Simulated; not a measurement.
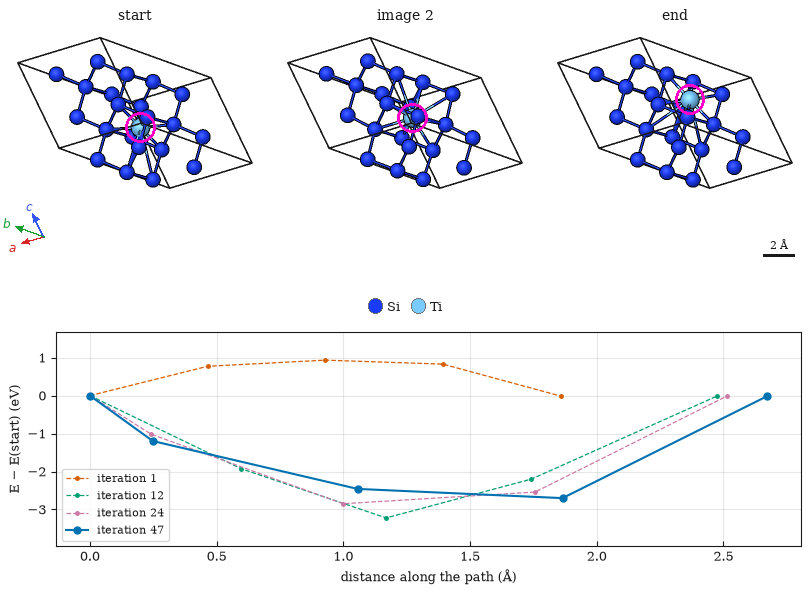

NEB run on Si with an interstitial Ti (17 atoms in the cell). Images are numbered from 0 (start) to 4 (end). The plot follows the band through its iterations. The picture is a ball-and-stick view of the reduced simulation cell (origin moved), seen from a free direction. The moving atom is ringed, with any periodic copies. Lengths and directions refer to the drawn axes. Bonds to atoms that aren't drawn are left out.

Computed with DFT PBE, scalar-relativistic, plane waves, PAW. Run with plane-wave cutoff 420 eV; k-point mesh 2 × 2 × 2; Gaussian smearing 0.02 eV; 3 movable images; climbing image; force threshold 0.05 eV/Å; iteration limit 47; end points as typed, not relaxed.

Question: How did the profile develop, and is the result final?

Answer: The result isn't final. The band hadn't converged when the run stopped after 47 iterations. The end points weren't relaxed, so energies relative to them aren't barriers between minima. The first iteration put the highest image at 0.94 eV. Relative to the start the highest point is image 0 at 0.00 eV and the end lies at −0.01 eV, but the profile dips to −2.70 eV at image 3 on the way, so there may be an intermediate minimum, or an end is no minimum.

Limits of the set-up: the periodic images lie only 7.7 Å apart, so the values are limited by the cell's size.

The run took 17 min on 1 thread of Arm Neoverse V2, on a shared host, peak memory 0.74 GiB.

PAW datasets: the set soft_1.
